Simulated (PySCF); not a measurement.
Consider C5H9FSi2.

The calculation's input:

```
{"job": {"kind": "nmr", "xc": "PBE0", "basis": "pcSseg-1"}, "charge": 0, "multiplicity": 1}
C      2.741812    -0.316864     0.927425
C      1.775159    -0.617179     0.287448
C      0.593336    -0.947199    -0.471764
C      0.211982     0.220310    -1.400783
C     -0.322836     1.418921    -0.611495
Si    -1.760576     0.835727     0.513300
Si    -0.898210    -1.294259     0.704432
F     -1.804086    -2.418014    -0.047664
H      3.600932    -0.068860     1.475326
H      0.821583    -1.827626    -1.082263
H      1.085206     0.520435    -1.988169
H     -0.553444    -0.125642    -2.101822
H      0.485896     1.822725     0.001999
H     -0.616242     2.209749    -1.302241
H     -3.041884     0.958950    -0.196012
H     -1.839715     1.649098     1.730188
H     -0.485911    -2.008242     1.905138
```

Launched as:

```sh
OMP_NUM_THREADS=1 python probes_run.py task.json out
```

Geometry: GFN2-xTB.

The calculation used PBE0/pcSseg-1, SCF density, gas phase, non-relativistic in PySCF 2.14.0.

What can the converged electron density and electron localisation function tell about the bonding?

Answer. C–C (1.20 Å): ρ is about 2.7 e/Å³ halfway; the ELF peaks at about 0.85 between the atoms; a multiple bond.
C–Si (1.93 Å): ρ at the midpoint is about 0.89 e/Å³; the ELF peaks at about 0.95 between the atoms: a covalent bond.
C–H (1.05 Å): ρ is about 2.1 e/Å³ halfway; the ELF climbs to about 1 towards the hydrogen, as it does in any bond to H: an ordinary covalent bond to hydrogen.

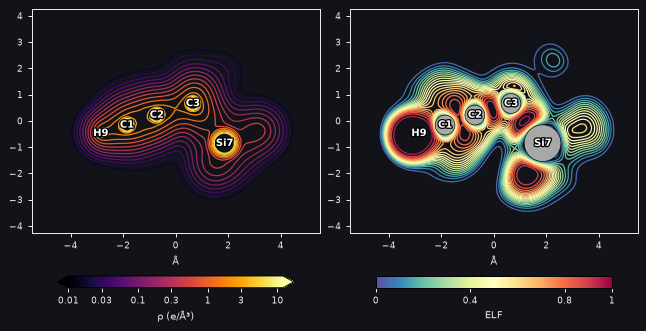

Computed electron density and electron localisation function on the plane of atoms C2, C3 and Si7, in this order. Grey discs cover the atomic cores in the ELF map. 

Timing: the PBE0/pcSseg-1 NMR shielding run behind this (17 atoms in its input) needed 2.1 min on one thread of Intel Xeon at 2.5 GHz, with a peak memory of 0.86 GiB. The host was shared with other jobs, which can slow a run.
